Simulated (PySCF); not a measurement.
# C₄H₉B: NMR shifts at several levels of theory

Aim: compute the NMR shifts of C₄H₉B (`C=CBCC`) at several levels, and see how far they spread and what each costs.

The runs use PySCF 2.14.0, with density-fitted response routines of our own; the level of theory stands in each step. All values are computed, except where a source is named. Atoms count from 0, in the outputs and in this text.

### Step 1. The starting structure

14 atoms, charge 0, multiplicity 1; geometry from: GFN2-xTB. The atoms were then displaced at random by about 0.01 Å, so the start is not that level's minimum.

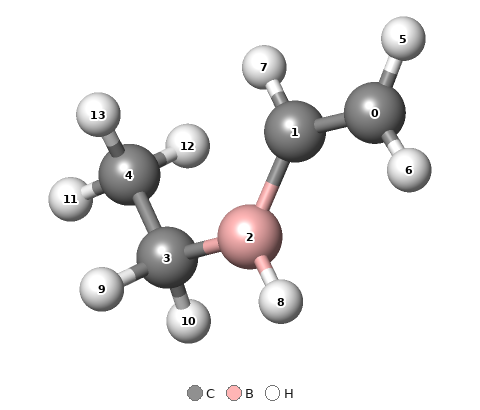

The starting geometry (carbon grey, boron pink, hydrogen white), atoms numbered; sticks join atoms by distance.

### Step 2. Geometry optimisation at PBE0-D3(BJ)/def2-SVP

What the job is given:

```
{"job": {"xc": "PBE0", "basis": "def2-SVP", "d3": "d3bj", "grid": 1, "shake": 0.01, "kind": "geom"}, "charge": 0, "multiplicity": 1}
C      2.517010    -0.424400     1.006840
C      1.292670     0.025210     0.602830
B     -0.033060    -0.756700     0.845430
C     -1.372480    -0.301400     0.264550
C     -1.436540     0.922040    -0.647350
H      3.405480     0.152770     0.812750
H      2.620560    -1.333210     1.533330
H      1.286700     0.980080     0.067550
H      0.021400    -1.723270     1.527210
H     -2.090910    -0.138140     1.119100
H     -1.855250    -1.149130    -0.267050
H     -2.440230     1.136620    -0.974510
H     -0.832890     0.785370    -1.520420
H     -1.089610     1.809070    -0.097970
```

The run is started by

```console
> OMP_NUM_THREADS=1 python probes_run.py task.json out
```

One launch serves the whole session: the jobs run in the order shown.

Log:

```text
step   0  E = -182.29775667  max force = 0.035782
step   1  E = -182.30298902  max force = 0.006605
step   2  E = -182.30318062  max force = 0.001970
step   3  E = -182.30325578  max force = 0.001465
step   4  E = -182.30327003  max force = 0.000810
step   5  E = -182.30328714  max force = 0.000650
step   6  E = -182.30329221  max force = 0.000116
optimisation converged
```

Run time: 51 s. Hardware: 1 thread of Arm Neoverse N1, shared host; peak memory 0.48 GiB.

Relaxation path:

| step | energy from step 0 (eV) | largest force component (eV/Å) |
| --- | --- | --- |
| 0 | 0.0000 | 1.8400 |
| 1 | -0.1424 | 0.3396 |
| 2 | -0.1476 | 0.1013 |
| 3 | -0.1496 | 0.0753 |
| 4 | -0.1500 | 0.0417 |
| 5 | -0.1505 | 0.0334 |
| 6 | -0.1506 | 0.0060 |

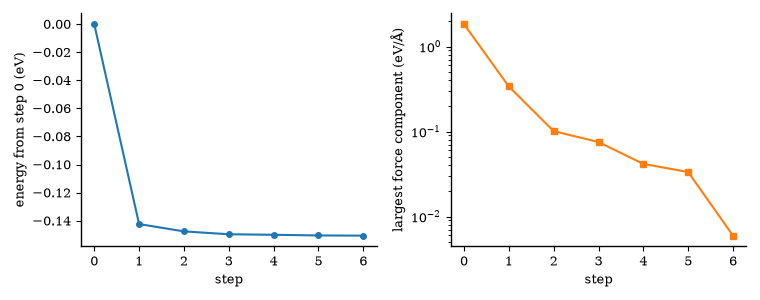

Energy and largest force along the relaxation.

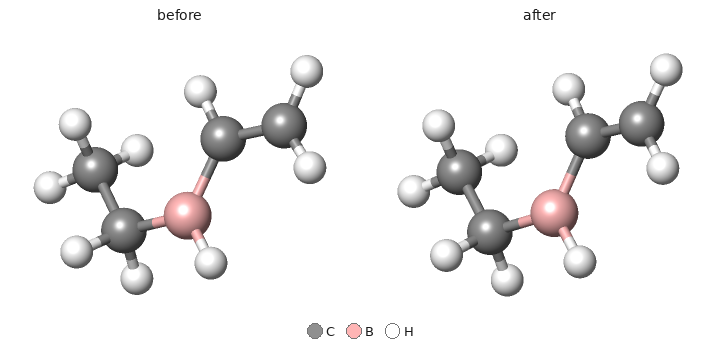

The geometry before (left) and after (right).

Close pairs (by a distance rule), those that changed most:

| bond | before (Å) | after (Å) | change (Å) |
| --- | --- | --- | --- |
| C0–H6 | 1.055 | 1.096 | +0.041 |
| B2–C3 | 1.529 | 1.566 | +0.037 |
| B2–H8 | 1.184 | 1.217 | +0.033 |
| C4–H12 | 1.070 | 1.102 | +0.032 |
| C4–H11 | 1.077 | 1.101 | +0.024 |
| C0–C1 | 1.365 | 1.345 | -0.020 |
| C0–H5 | 1.077 | 1.097 | +0.019 |
| C3–H9 | 1.128 | 1.110 | -0.019 |

The final coordinates are the input of the step that follows.

| at the end point | value |
| --- | --- |
| rotational constants (GHz, main isotopes) | 13.080, 2.440, 2.109 |
| dipole moment (D) | 0.61 |

### Step 3. NMR shieldings: PBE0/6-31G*

What the job is given:

```
{"job": {"kind": "nmr", "xc": "PBE0", "basis": "6-31G*", "pop": true}, "charge": 0, "multiplicity": 1}
C      2.475479    -0.322952     1.157463
C      1.325050     0.064899     0.578406
B      0.016083    -0.739778     0.781334
C     -1.381940    -0.339033     0.200133
C     -1.476775     0.895297    -0.687109
H      3.416987     0.227846     1.045452
H      2.511520    -1.224589     1.779513
H      1.346682     0.976112    -0.033678
H      0.088735    -1.749677     1.456316
H     -2.050869    -0.244733     1.080544
H     -1.789222    -1.232584    -0.312876
H     -2.506105     1.088365    -1.027365
H     -0.850208     0.793112    -1.587529
H     -1.133881     1.799162    -0.158857
```

Method: GIAO PBE0/6-31G* NMR shielding, non-relativistic, gas phase.

Log:

```text
coarse grid: 11016 points
cycle   1  E = -182.4121567529  dE =  1.988e-01  |g| = 4.183e-01  |ddm| = 3.121e+00
cycle   2  E = -182.3996212765  dE =  1.254e-02  |g| = 4.730e-01  |ddm| = 9.130e-01
cycle   3  E = -182.4602125114  dE = -6.059e-02  |g| = 8.979e-02  |ddm| = 5.366e-01
cycle   4  E = -182.4622407494  dE = -2.028e-03  |g| = 2.665e-02  |ddm| = 9.154e-02
cycle   5  E = -182.4624261270  dE = -1.854e-04  |g| = 5.779e-03  |ddm| = 2.542e-02
cycle   6  E = -182.4624354665  dE = -9.340e-06  |g| = 1.210e-03  |ddm| = 6.919e-03
final grid: 104392 points
cycle   7  E = -182.4202532981  dE = -1.958e-05  |g| = 7.336e-03  |ddm| = 1.914e-02
cycle   8  E = -182.4202508402  dE =  2.458e-06  |g| = 8.098e-03  |ddm| = 1.459e-02
cycle   9  E = -182.4202682163  dE = -1.738e-05  |g| = 4.390e-04  |ddm| = 7.261e-03
cycle  10  E = -182.4202682593  dE = -4.296e-08  |g| = 2.151e-04  |ddm| = 5.882e-04
cycle  11  E = -182.4202682711  dE = -1.182e-08  |g| = 5.980e-05  |ddm| = 2.217e-04
cycle  12  E = -182.4202682720  dE = -9.033e-10  |g| = 1.511e-05  |ddm| = 6.138e-05
converged SCF energy = -182.4202682720

GIAO shielding tensors (ppm)
atom      isotropic    diamagn.    paramagn.     s11        s22        s33       span
  0 C       45.595     256.574    -210.979    -63.496     38.289    161.991    225.487
  1 C       59.400     252.738    -193.339    -55.371     43.039    190.531    245.902
  2 B       42.334     194.697    -152.363    -18.828     28.343    117.486    136.314
  3 C      172.503     244.282     -71.778    146.606    181.197    189.707     43.101
  4 C      182.715     247.282     -64.567    176.526    180.413    191.206     14.680
  5 H       25.138      28.931      -3.793     22.080     25.253     28.081      6.001
  6 H       25.284      30.062      -4.779     22.058     25.291     28.501      6.443
  7 H       24.704      31.451      -6.747     19.903     24.270     29.940     10.038
  8 H       25.039      30.949      -5.910     20.474     26.751     27.891      7.416
  9 H       30.479      28.669       1.811     25.769     29.750     35.918     10.149
 10 H       30.286      28.948       1.338     25.556     29.615     35.688     10.132
 11 H       30.895      29.233       1.662     26.167     29.481     37.035     10.868
 12 H       30.738      30.546       0.192     27.369     28.742     36.103      8.735
 13 H       30.687      30.392       0.295     27.195     28.875     35.993      8.798
```

It took 12 s on 1 thread of Arm Neoverse N1, shared host; peak memory 0.51 GiB.

Shifts follow as δ = σ(reference) − σ, with reference shieldings (ppm) from runs at the same level and on the same kind of geometry: ¹H TMS 31.96, ¹³C TMS 194.1, ¹¹B BF3·OEt2 112.3. The references are single molecules in the gas phase. Atoms listed in one row are averaged.

| atoms | environment | σ (ppm) | δ (ppm) |
| --- | --- | --- | --- |
| C0 | terminal =CH2 carbon | 45.6 | 148.5 |
| C1 | alkene CH | 59.4 | 134.7 |
| C3 | sp3 CH2 bonded to B | 172.5 | 21.6 |
| C4 | methyl carbon | 182.7 | 11.4 |
| H7 | hydrogen on an alkene CH | 24.70 | 7.26 |
| H8 | hydrogen on a boron bonded to 2 C | 25.04 | 6.92 |
| H5 | hydrogen on a terminal =CH2 carbon | 25.14 | 6.82 |
| H6 | hydrogen on a terminal =CH2 carbon | 25.28 | 6.68 |
| H9, H10 | hydrogen on an sp3 CH2 bonded to B | 30.38 | 1.58 |
| H11, H12, H13 | hydrogen on a methyl carbon | 30.77 | 1.19 |
| B2 | boron bonded to 2 C, H | 42.3 | 69.9 |

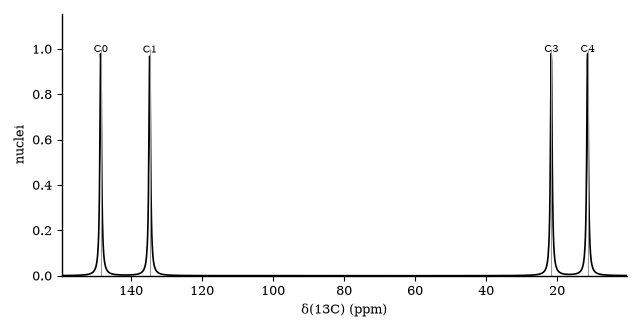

¹³C lines at the computed shifts, without couplings. Lines are broadened to a width of 0.55 ppm (Lorentzian).

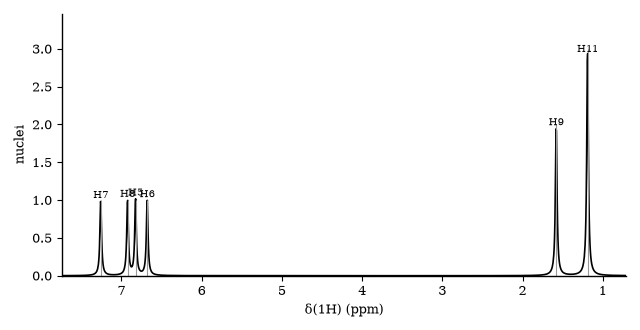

¹H lines at the computed shifts, without couplings. Lines are broadened to a width of 0.02 ppm (Lorentzian).

Charges from the same density, by scheme (e):

| atoms | Mulliken | IAO | Hirshfeld | ESP fit |
| --- | --- | --- | --- | --- |
| C0 | -0.36 | -0.21 | -0.05 | -0.36 |
| C1 | -0.21 | -0.27 | -0.11 | -0.16 |
| B2 | 0.23 | 0.16 | 0.14 | 0.27 |
| C3 | -0.49 | -0.40 | -0.12 | -0.02 |
| C4 | -0.53 | -0.40 | -0.10 | -0.24 |

ESP fit charges:

C0 -0.36; C1 -0.16; B2 0.27; C3 -0.02; C4 -0.24; H5 0.17; H6 0.17; H7 0.10; H8 -0.16; H9 0.02; H10 0.02; H11 0.06; H12 0.06; H13 0.06

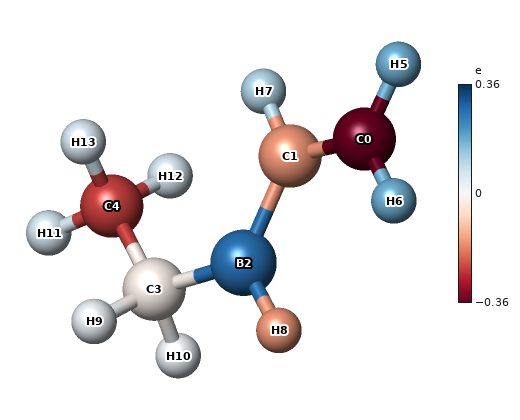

ESP fit charges, as colours on the atoms.

Mayer bond orders: C0–C1 1.87, C1–B2 1.09, B2–C3 1.02, C3–C4 1.00.

### Step 4. Nuclear shieldings: PBE0/6-311+G(2d,p)

Same as in step 3 but for these lines:

```diff
@@ -1,2 +1,2 @@
-{"job": {"kind": "nmr", "xc": "PBE0", "basis": "6-31G*", "pop": true}, "charge": 0, "multiplicity": 1}
+{"job": {"kind": "nmr", "xc": "PBE0", "basis": "6-311+G(2d,p)", "pop": true}, "charge": 0, "multiplicity": 1}
 C      2.475479    -0.322952     1.157463
```

With the program's defaults for keys left out, this is: GIAO PBE0/6-311+G(2d,p) NMR shielding, non-relativistic, gas phase.

Log:

```text
coarse grid: 11016 points
cycle   1  E = -182.4357107841  dE =  1.948e-01  |g| = 4.135e-01  |ddm| = 2.887e+00
cycle   2  E = -182.4173334690  dE =  1.838e-02  |g| = 4.948e-01  |ddm| = 8.041e-01
cycle   3  E = -182.4828583050  dE = -6.552e-02  |g| = 8.558e-02  |ddm| = 5.020e-01
cycle   4  E = -182.4844582126  dE = -1.600e-03  |g| = 3.710e-02  |ddm| = 8.895e-02
cycle   5  E = -182.4848105364  dE = -3.523e-04  |g| = 5.989e-03  |ddm| = 3.155e-02
cycle   6  E = -182.4848200627  dE = -9.526e-06  |g| = 1.494e-03  |ddm| = 5.972e-03
final grid: 104392 points
cycle   7  E = -182.4757408314  dE = -4.434e-05  |g| = 7.415e-03  |ddm| = 8.323e-02
cycle   8  E = -182.4757367211  dE =  4.110e-06  |g| = 8.443e-03  |ddm| = 1.390e-02
cycle   9  E = -182.4757549020  dE = -1.818e-05  |g| = 4.722e-04  |ddm| = 6.351e-03
cycle  10  E = -182.4757549373  dE = -3.530e-08  |g| = 2.946e-04  |ddm| = 5.674e-04
cycle  11  E = -182.4757549595  dE = -2.224e-08  |g| = 7.569e-05  |ddm| = 2.716e-04
cycle  12  E = -182.4757549609  dE = -1.376e-09  |g| = 2.094e-05  |ddm| = 7.462e-05
cycle  13  E = -182.4757549610  dE = -1.166e-10  |g| = 2.702e-06  |ddm| = 1.867e-05
converged SCF energy = -182.4757549610

GIAO shielding tensors (ppm)
atom      isotropic    diamagn.    paramagn.     s11        s22        s33       span
  0 C       27.590     256.304    -228.714    -92.100     19.828    155.040    247.139
  1 C       39.972     252.330    -212.358    -86.953     21.731    185.137    272.090
  2 B       28.267     190.880    -162.613    -37.670     14.047    108.423    146.093
  3 C      162.190     241.385     -79.195    131.904    173.956    180.710     48.806
  4 C      176.541     244.419     -67.877    170.410    173.236    185.978     15.568
  5 H       24.470      30.286      -5.816     21.171     24.518     27.720      6.549
  6 H       24.726      31.141      -6.414     21.239     24.886     28.054      6.816
  7 H       24.183      31.152      -6.969     18.598     24.213     29.738     11.139
  8 H       24.649      30.848      -6.199     19.844     26.327     27.778      7.934
  9 H       30.013      28.700       1.313     25.460     29.118     35.460      9.999
 10 H       29.818      28.901       0.916     25.242     28.984     35.227      9.985
 11 H       30.443      29.191       1.252     25.799     28.801     36.730     10.931
 12 H       30.415      30.710      -0.295     27.116     28.285     35.844      8.728
 13 H       30.359      30.544      -0.185     26.938     28.417     35.723      8.785
```

It took 35 s on 1 thread of Arm Neoverse N1, shared host; peak memory 0.9 GiB.

Key values: δ C0 158.8, C1 146.5, C3 24.2, C4 9.9, H7 7.33, H5 7.04 ppm.

### Step 5. Shielding tensors: PBE0/def2-SVP

Same as in step 4 but for these lines:

```diff
@@ -1,2 +1,2 @@
-{"job": {"kind": "nmr", "xc": "PBE0", "basis": "6-311+G(2d,p)", "pop": true}, "charge": 0, "multiplicity": 1}
+{"job": {"kind": "nmr", "xc": "PBE0", "basis": "def2-SVP", "pop": true}, "charge": 0, "multiplicity": 1}
 C      2.475479    -0.322952     1.157463
```

Method: GIAO PBE0/def2-SVP NMR shielding, non-relativistic, gas phase.

Log:

```text
coarse grid: 11016 points
cycle   1  E = -182.2243697371  dE =  1.629e-01  |g| = 3.763e-01  |ddm| = 3.564e+00
cycle   2  E = -182.2113831344  dE =  1.299e-02  |g| = 4.421e-01  |ddm| = 9.244e-01
cycle   3  E = -182.2648160540  dE = -5.343e-02  |g| = 8.263e-02  |ddm| = 5.206e-01
cycle   4  E = -182.2664884241  dE = -1.672e-03  |g| = 2.878e-02  |ddm| = 9.249e-02
cycle   5  E = -182.2667083052  dE = -2.199e-04  |g| = 5.533e-03  |ddm| = 2.719e-02
cycle   6  E = -182.2667167391  dE = -8.434e-06  |g| = 1.275e-03  |ddm| = 7.015e-03
final grid: 104392 points
cycle   7  E = -182.2950202155  dE = -2.095e-05  |g| = 7.074e-03  |ddm| = 2.358e-02
cycle   8  E = -182.2950171637  dE =  3.052e-06  |g| = 7.915e-03  |ddm| = 1.441e-02
cycle   9  E = -182.2950339589  dE = -1.680e-05  |g| = 3.731e-04  |ddm| = 7.569e-03
cycle  10  E = -182.2950339914  dE = -3.250e-08  |g| = 1.612e-04  |ddm| = 5.147e-04
cycle  11  E = -182.2950339977  dE = -6.360e-09  |g| = 6.008e-05  |ddm| = 1.913e-04
cycle  12  E = -182.2950339986  dE = -9.206e-10  |g| = 1.452e-05  |ddm| = 6.172e-05
converged SCF energy = -182.2950339986

GIAO shielding tensors (ppm)
atom      isotropic    diamagn.    paramagn.     s11        s22        s33       span
  0 C       40.249     251.594    -211.345    -72.738     29.614    163.871    236.609
  1 C       53.965     251.981    -198.016    -65.937     34.152    193.681    259.618
  2 B       37.212     198.711    -161.499    -27.118     22.908    115.846    142.965
  3 C      171.546     243.907     -72.361    143.032    181.045    190.561     47.530
  4 C      183.075     244.944     -61.869    177.069    180.844    191.311     14.242
  5 H       24.507      28.924      -4.417     21.117     24.703     27.701      6.584
  6 H       24.711      30.360      -5.650     21.111     24.718     28.302      7.191
  7 H       24.157      32.792      -8.635     18.835     24.064     29.573     10.739
  8 H       24.559      32.219      -7.660     19.856     26.225     27.596      7.740
  9 H       29.940      28.668       1.272     25.227     28.935     35.659     10.431
 10 H       29.742      29.264       0.478     25.012     28.811     35.403     10.390
 11 H       30.389      27.882       2.507     25.631     28.674     36.863     11.232
 12 H       30.283      31.399      -1.116     26.871     28.109     35.869      8.998
 13 H       30.230      30.939      -0.708     26.695     28.240     35.756      9.060
```

It took 15 s on 1 thread of Arm Neoverse N1, shared host; peak memory 0.61 GiB.

In short: δ C0 153.5, C1 139.8, C3 22.2, C4 10.6, H7 7.18, H5 6.83 ppm.

### Step 6. NMR shieldings: PBE0/def2-TZVP

Same as in step 5 but for these lines:

```diff
@@ -1,2 +1,2 @@
-{"job": {"kind": "nmr", "xc": "PBE0", "basis": "def2-SVP", "pop": true}, "charge": 0, "multiplicity": 1}
+{"job": {"kind": "nmr", "xc": "PBE0", "basis": "def2-TZVP", "pop": true}, "charge": 0, "multiplicity": 1}
 C      2.475479    -0.322952     1.157463
```

Level: GIAO PBE0/def2-TZVP NMR shielding, non-relativistic, gas phase.

Log:

```text
coarse grid: 11016 points
cycle   1  E = -182.4503417710  dE =  1.906e-01  |g| = 4.250e-01  |ddm| = 2.491e+00
cycle   2  E = -182.4316493515  dE =  1.869e-02  |g| = 5.031e-01  |ddm| = 7.303e-01
cycle   3  E = -182.4989376502  dE = -6.729e-02  |g| = 8.760e-02  |ddm| = 4.471e-01
cycle   4  E = -182.5005974611  dE = -1.660e-03  |g| = 3.893e-02  |ddm| = 6.968e-02
cycle   5  E = -182.5009834287  dE = -3.860e-04  |g| = 6.043e-03  |ddm| = 2.555e-02
cycle   6  E = -182.5009931968  dE = -9.768e-06  |g| = 1.508e-03  |ddm| = 5.138e-03
final grid: 104392 points
cycle   7  E = -182.4883143354  dE = -5.016e-05  |g| = 7.652e-03  |ddm| = 5.453e-02
cycle   8  E = -182.4883099441  dE =  4.391e-06  |g| = 8.656e-03  |ddm| = 1.107e-02
cycle   9  E = -182.4883288763  dE = -1.893e-05  |g| = 5.036e-04  |ddm| = 5.671e-03
cycle  10  E = -182.4883289142  dE = -3.791e-08  |g| = 3.263e-04  |ddm| = 5.232e-04
cycle  11  E = -182.4883289416  dE = -2.738e-08  |g| = 7.944e-05  |ddm| = 2.451e-04
cycle  12  E = -182.4883289431  dE = -1.528e-09  |g| = 2.093e-05  |ddm| = 5.716e-05
cycle  13  E = -182.4883289432  dE = -1.158e-10  |g| = 2.930e-06  |ddm| = 1.574e-05
converged SCF energy = -182.4883289432

GIAO shielding tensors (ppm)
atom      isotropic    diamagn.    paramagn.     s11        s22        s33       span
  0 C       26.156     252.931    -226.775    -94.931     18.655    154.745    249.676
  1 C       38.859     252.863    -214.004    -89.340     20.460    185.457    274.797
  2 B       27.432     195.178    -167.746    -39.514     12.713    109.098    148.612
  3 C      162.277     242.951     -80.674    131.686    173.770    181.375     49.689
  4 C      176.009     244.110     -68.101    169.824    172.607    185.597     15.773
  5 H       24.444      28.881      -4.436     21.006     24.555     27.771      6.765
  6 H       24.678      29.924      -5.246     21.083     24.834     28.118      7.035
  7 H       24.123      32.023      -7.900     18.442     24.203     29.722     11.279
  8 H       24.590      31.608      -7.018     19.706     26.305     27.760      8.054
  9 H       30.009      29.028       0.980     25.466     29.134     35.426      9.960
 10 H       29.803      29.365       0.438     25.251     28.976     35.182      9.931
 11 H       30.402      28.786       1.616     25.770     28.768     36.668     10.898
 12 H       30.378      30.355       0.023     27.094     28.258     35.782      8.688
 13 H       30.321      30.215       0.106     26.913     28.390     35.661      8.748
```

Wall time 41 s (1 thread of Arm Neoverse N1, shared host); peak memory 0.95 GiB.

In short: δ C0 160.5, C1 147.8, C3 24.4, C4 10.6, H7 7.36, H5 7.04 ppm.

### Step 7. Nuclear shieldings: PBE0/cc-pVDZ

Same as in step 6 but for these lines:

```diff
@@ -1,2 +1,2 @@
-{"job": {"kind": "nmr", "xc": "PBE0", "basis": "def2-TZVP", "pop": true}, "charge": 0, "multiplicity": 1}
+{"job": {"kind": "nmr", "xc": "PBE0", "basis": "cc-pVDZ", "pop": true}, "charge": 0, "multiplicity": 1}
 C      2.475479    -0.322952     1.157463
```

With the program's defaults for keys left out, this is: GIAO PBE0/cc-pVDZ NMR shielding, non-relativistic, gas phase.

Log:

```text
coarse grid: 11016 points
cycle   1  E = -182.3806674436  dE =  2.302e-01  |g| = 3.894e-01  |ddm| = 6.685e+00
cycle   2  E = -182.3666131970  dE =  1.405e-02  |g| = 4.561e-01  |ddm| = 1.666e+00
cycle   3  E = -182.4235472780  dE = -5.693e-02  |g| = 8.414e-02  |ddm| = 8.318e-01
cycle   4  E = -182.4253076625  dE = -1.760e-03  |g| = 2.771e-02  |ddm| = 1.499e-01
cycle   5  E = -182.4255102097  dE = -2.025e-04  |g| = 5.638e-03  |ddm| = 4.602e-02
cycle   6  E = -182.4255191750  dE = -8.965e-06  |g| = 1.273e-03  |ddm| = 1.196e-02
final grid: 104392 points
cycle   7  E = -182.4339621369  dE = -1.859e-05  |g| = 7.659e-03  |ddm| = 5.535e-02
cycle   8  E = -182.4339586060  dE =  3.531e-06  |g| = 8.568e-03  |ddm| = 2.892e-02
cycle   9  E = -182.4339783178  dE = -1.971e-05  |g| = 3.960e-04  |ddm| = 1.513e-02
cycle  10  E = -182.4339783571  dE = -3.929e-08  |g| = 1.539e-04  |ddm| = 9.679e-04
cycle  11  E = -182.4339783628  dE = -5.676e-09  |g| = 6.189e-05  |ddm| = 2.840e-04
cycle  12  E = -182.4339783638  dE = -9.609e-10  |g| = 1.622e-05  |ddm| = 1.019e-04
converged SCF energy = -182.4339783638

GIAO shielding tensors (ppm)
atom      isotropic    diamagn.    paramagn.     s11        s22        s33       span
  0 C       43.334     253.847    -210.513    -69.613     34.223    165.392    235.004
  1 C       56.059     250.887    -194.828    -62.947     38.403    192.720    255.668
  2 B       39.779     201.292    -161.513    -23.312     25.943    116.706    140.018
  3 C      172.257     242.821     -70.565    144.668    182.542    189.559     44.891
  4 C      184.661     245.525     -60.864    178.387    181.795    193.801     15.414
  5 H       24.320      28.890      -4.570     20.913     24.497     27.549      6.636
  6 H       24.577      30.351      -5.773     20.973     24.742     28.016      7.043
  7 H       24.022      32.975      -8.953     18.562     24.070     29.434     10.873
  8 H       24.440      31.804      -7.365     19.809     26.170     27.340      7.531
  9 H       29.801      28.397       1.404     25.245     28.873     35.285     10.040
 10 H       29.608      29.039       0.569     25.040     28.744     35.040     10.001
 11 H       30.279      27.915       2.364     25.684     28.632     36.522     10.838
 12 H       30.195      31.511      -1.316     26.891     28.054     35.640      8.749
 13 H       30.143      31.009      -0.866     26.711     28.182     35.535      8.824
```

Wall time 16 s (1 thread of Arm Neoverse N1, shared host); peak memory 0.64 GiB.

Key values: δ C0 153.4, C1 140.7, C3 24.5, C4 12.1, H7 7.27, H5 6.97 ppm.

[end of part 1 of 2]
